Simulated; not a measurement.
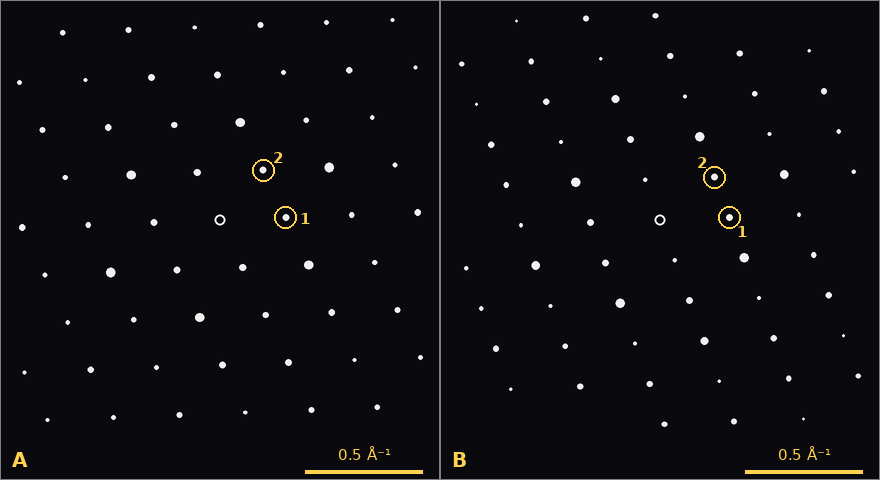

Kinematic electron diffraction patterns (120 kV, B = 0.5 Å², same scale) along [010] of the run's own cell, for the start and the end of one relaxation of LaB3Ir with DFT, PAW plane waves, pbe. k mesh 7×7×7. The start is a generated model structure, and the relaxation ends in the nearest stationary point of its symmetry, not necessarily the ground state. Spot 1 is -1 0 -1 and spot 2 is -1 0 0 in both.

Start structure:

```yaml
crystal:
  lattice:
    - [0.00000, 3.83289, 0.00000]
    - [3.83289, 0.00000, 0.00000]
    - [1.91644, 1.91644, -4.40361]
  atoms:
    - { symbol: La, position: [0.00000, 0.00000, 0.00000] }
    - { symbol: B, position: [0.76150, 0.26150, 0.47700] }
    - { symbol: B, position: [0.26150, 0.76150, 0.47700] }
    - { symbol: Ir, position: [0.65530, 0.65530, 0.68940] }
    - { symbol: B, position: [0.41120, 0.41120, 0.17760] }
```

Which pattern belongs to the start structure, and which to the relaxed one?

Answer. A is the start: its cell gives d(1) = 3.514 Å, d(2) = 3.514 Å and an angle of 47.0°. B is the relaxed structure, with d(1) = 3.337 Å (-5.0 %), d(2) = 3.337 Å (-5.0 %) and 36.0°.

Name reflections whose intensity changes strongly on relaxation.

Answer. 1 0 3 goes from 22 to 1.1 % of the strongest spot; 0 0 4 goes from 13 to 0.44 % of the strongest spot; 0 0 1 goes from 30 to 3.3 % of the strongest spot.

Summarise the relaxation behind the change.

Answer. The volume changed by +2.8 % to 13.30 Å³ an atom; with the mean shift removed, the atoms moved by up to 0.62 Å relative to the cell; the space group stayed I4mm (No. 107); the free energy fell by 140 meV an atom. Relaxed cell: a = 3.509 Å, b = 3.509 Å, c = 5.946 Å, α = 72.84°, β = 72.84°, γ = 90.00°.

Run time: the run behind this (5 atoms in its input) took 1.8 min of wall time on 2 threads of Arm Neoverse V1, with a peak memory of 0.44 GiB. The command was `dft run input.yaml --threads 2 --pin off --max-ram 2560MiB --backend cpu --events-out ev --progress --plain --runs-dir out`. The host was shared with other jobs. The program was a development build.
